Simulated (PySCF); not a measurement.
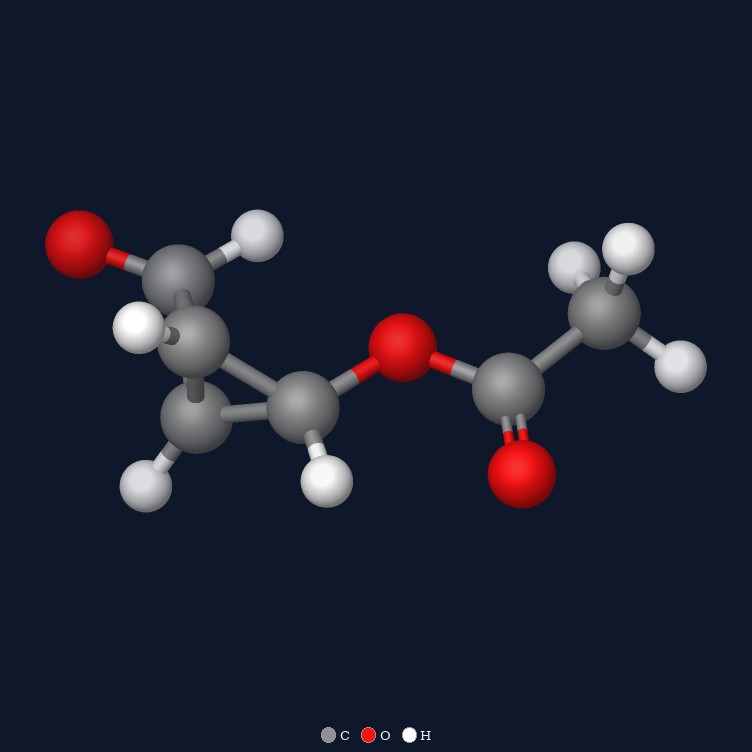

State: neutral, doublet. Computed geometry: GFN2-xTB optimisation. No frequency run is at hand to confirm it as a minimum. Properties computed with UKS B3LYP, pcH-1 on C H O, non-relativistic (PySCF 2.14.0).

Question: What is the ⟨S²⟩ of the determinant?

Answer: 0.758.

Question: Give the isotropic g value at this level.

Answer: 2.01064.

Timing: the PySCF run behind this (16 atoms in its input) took 96 s of wall time on one thread of Arm Neoverse V2, with a peak memory of 0.98 GiB. The host was shared with other jobs.
